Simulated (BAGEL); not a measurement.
# B3LYP/6-31G(d) (density fitting with qzvpp-jkfit, spherical functions) run of BH5S (B(H2S)H3)

Aim: the energy change on altering one bond length of BH5S (B(H2S)H3) at B3LYP/6-31G* (density fitting with qzvpp-jkfit, spherical functions), from 2 runs. 

The results are computed with BAGEL 1.2.2.

2 further runs of the same task are left out: 2 set aside as unsound or not needed.

## Step 1: The structure to begin with

BH5S has 7 atoms, charge 0, and is taken as a singlet. As SMILES, `[H]B([H])([H])<-S`. The coordinates come from a GFN2-xTB relaxation.

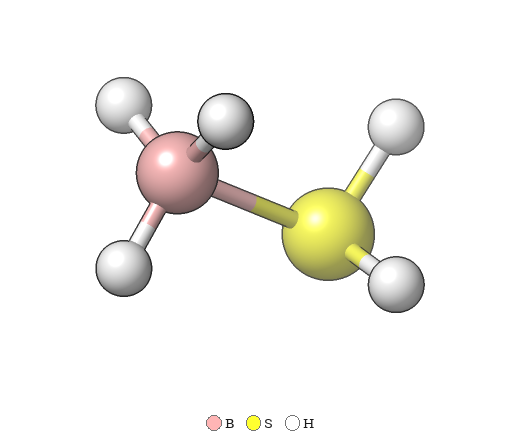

The structure, seen from a chosen angle (boron pink, sulfur yellow, hydrogen white).

## Step 2: The energy at B3LYP/6-31G(d) (density fitting with qzvpp-jkfit, spherical functions)

Input file dft.json:

```json
{ "bagel" : [

{
  "title" : "molecule",
  "basis" : "6-31gs.json",
  "df_basis" : "qzvpp-jkfit",
  "angstrom" : "true",
  "geometry" : [
    { "atom" : "B", "xyz" : [       0.127630,      -0.217240,      -0.817090 ] },
    { "atom" : "S", "xyz" : [       0.134050,      -0.231310,       1.222430 ] },
    { "atom" : "H", "xyz" : [       0.506250,       1.037510,       1.415020 ] },
    { "atom" : "H", "xyz" : [      -1.154430,       0.067690,       1.414850 ] },
    { "atom" : "H", "xyz" : [       1.280190,      -0.216980,      -1.075620 ] },
    { "atom" : "H", "xyz" : [      -0.453000,       0.779570,      -1.081760 ] },
    { "atom" : "H", "xyz" : [      -0.440700,      -1.219250,      -1.077830 ] }
  ]
},

{
  "title" : "ks",
  "xc_func" : "b3lyp"
},

{
  "title" : "print",
  "file" : "orbitals.molden",
  "orbitals" : "true"
}

]}
```

The basis set 6-31G* is read from a file made from the Basis Set Exchange's data (not shown).

Run with:

```bash
$ BAGEL_NUM_THREADS=1 BAGEL dft.json > dft.out
```

Standard output:

```text
* using 1 threads per process

  ===============================================================
  ===============================================================

  *** Geometry ***

  { "atom" : "B", "xyz" : [      0.241186,     -0.410524,     -1.544076 ] },
  { "atom" : "S", "xyz" : [      0.253318,     -0.437113,      2.310058 ] },
  { "atom" : "H", "xyz" : [      0.956674,      1.960610,      2.674000 ] },
  { "atom" : "H", "xyz" : [     -2.181557,      0.127916,      2.673679 ] },
  { "atom" : "H", "xyz" : [      2.419208,     -0.410033,     -2.032627 ] },
  { "atom" : "H", "xyz" : [     -0.856046,      1.473174,     -2.044230 ] },
  { "atom" : "H", "xyz" : [     -0.832802,     -2.304049,     -2.036804 ] },

  Number of auxiliary basis functions:      293

  Since a DF basis is specified, we compute 2- and 3-index integrals:
    o Being stored without compression. Storage requirement is 0.004 GB

  Number of basis functions:       42
  Number of electrons      :       26

    * METHOD: MOLECULE                             0.07

  *** Kohn-Sham DFT ***

    * Removing 11285 points whose weight is below 1.00e-10
    * Grid points: 93057

  === Nuclear Repulsion ===
    54.1895368053

       - DIIS with orbital gradients will be used.

  === KS iteration (b3lyp / 6-31gs.json) ===
      0       -402.92778316          0.09442199           0.19
      1       -404.17669588          0.17567068           0.14
      2       -408.58843374          0.15259106           0.11
      3       -425.30838160          0.04983094           0.11
      4       -425.98519627          0.01082453           0.11
      5       -426.00392410          0.00574439           0.11
      6       -426.01054814          0.00269204           0.12
      7       -426.01202254          0.00053865           0.15
      8       -426.01210192          0.00017308           0.11
      9       -426.01210632          0.00003504           0.13
     10       -426.01210651          0.00000435           0.14
     11       -426.01210651          0.00000075           0.14
     12       -426.01210651          0.00000019           0.14
     13       -426.01210651          0.00000004           0.13
     14       -426.01210651          0.00000001           0.13
    * SCF iteration converged.

    * Permanent dipole moment:
           (    0.277768,    -0.473217,    -1.452656) a.u.

    * METHOD: KS                                   2.32

    * METHOD: PRINT                                0.01

  ===============================================================
```

It took 2.7 s on 1 thread of AMD EPYC 7B13 (Zen 3), shared host; peak memory 0.21 GiB.

## Step 3: The distorted shape

Input file input.json:

```json
{ "bagel" : [

{
  "title" : "molecule",
  "basis" : "6-31gs.json",
  "df_basis" : "qzvpp-jkfit",
  "angstrom" : "true",
  "geometry" : [
    { "atom" : "B", "xyz" : [    0.122494,   -0.205984,   -2.448664 ] },
    { "atom" : "S", "xyz" : [    0.134050,   -0.231310,    1.222430 ] },
    { "atom" : "H", "xyz" : [    0.506250,    1.037510,    1.415020 ] },
    { "atom" : "H", "xyz" : [   -1.154430,    0.067690,    1.414850 ] },
    { "atom" : "H", "xyz" : [    1.275054,   -0.205724,   -2.707194 ] },
    { "atom" : "H", "xyz" : [   -0.458136,    0.790826,   -2.713334 ] },
    { "atom" : "H", "xyz" : [   -0.445836,   -1.207994,   -2.709404 ] }
  ]
},
{ "title" : "ks", "xc_func" : "b3lyp" },
{ "title" : "print", "file" : "orbitals.molden", "orbitals" : "true" }

]}
```

The basis set 6-31G* is read from a file made from the Basis Set Exchange's data (not shown).

Run with:

```bash
$ BAGEL_NUM_THREADS=1 BAGEL input.json > input.out
```

Standard output:

```text
* using 1 threads per process

  ===============================================================
  ===============================================================

  *** Geometry ***

  { "atom" : "B", "xyz" : [      0.231480,     -0.389253,     -4.627304 ] },
  { "atom" : "S", "xyz" : [      0.253318,     -0.437113,      2.310058 ] },
  { "atom" : "H", "xyz" : [      0.956674,      1.960610,      2.674000 ] },
  { "atom" : "H", "xyz" : [     -2.181557,      0.127916,      2.673679 ] },
  { "atom" : "H", "xyz" : [      2.409503,     -0.388762,     -5.115855 ] },
  { "atom" : "H", "xyz" : [     -0.865752,      1.494445,     -5.127458 ] },
  { "atom" : "H", "xyz" : [     -0.842508,     -2.282778,     -5.120032 ] },

  Number of auxiliary basis functions:      293

  Since a DF basis is specified, we compute 2- and 3-index integrals:
    o Being stored without compression. Storage requirement is 0.004 GB

  Number of basis functions:       42
  Number of electrons      :       26

    * METHOD: MOLECULE                             0.07

  *** Kohn-Sham DFT ***

    * Removing 9459 points whose weight is below 1.00e-10
    * Grid points: 94883

  === Nuclear Repulsion ===
    40.1963066022

       - DIIS with orbital gradients will be used.

  === KS iteration (b3lyp / 6-31gs.json) ===
      0       -399.53134410          0.07334991           0.19
      1       -398.37699157          0.15359651           0.17
      2       -405.05756295          0.14095360           0.13
      3       -425.07926945          0.04842286           0.14
      4       -425.86612000          0.02007871           0.12
      5       -425.98305180          0.00219715           0.26
      6       -425.98374443          0.00057610           0.12
      7       -425.98379920          0.00007711           0.12
      8       -425.98380023          0.00004926           0.14
      9       -425.98380097          0.00000199           0.12
     10       -425.98380097          0.00000058           0.12
     11       -425.98380097          0.00000019           0.12
     12       -425.98380097          0.00000003           0.12
     13       -425.98380097          0.00000001           0.12
    * SCF iteration converged.

    * Permanent dipole moment:
           (    0.277822,    -0.474771,    -0.588435) a.u.

    * METHOD: KS                                   2.36

    * METHOD: PRINT                                0.01

  ===============================================================
```

It took 2.7 s on 1 thread of AMD EPYC 7B13 (Zen 3), shared host; peak memory 0.22 GiB.

## Step 4: Summary of results

At B3LYP/6-31G* (density fitting with qzvpp-jkfit, spherical functions):

| quantity | value |
| --- | --- |
| first shape: total energy | -426.01211 Eh |
| first shape: dipole moment | 3.95 D |
| first shape: HOMO energy | -7.97 eV |
| first shape: LUMO energy | -0.42 eV |
| first shape: HOMO–LUMO gap | 7.56 eV |
| distorted shape: total energy | -425.98380 Eh |
| distorted shape: dipole moment | 2.05 D |
| distorted shape: HOMO energy | -7.58 eV |
| distorted shape: LUMO energy | -1.69 eV |
| distorted shape: HOMO–LUMO gap | 5.89 eV |
| energy change with the B1–S2 bond stretched from 2.040 to 3.671 Å | 0.770 eV |

In words: With the B1–S2 bond stretched from 2.040 to 3.671 Å the energy rises by 0.77 eV (74.3 kJ/mol). The first shape isn't relaxed at this level, so the change isn't measured from a minimum.
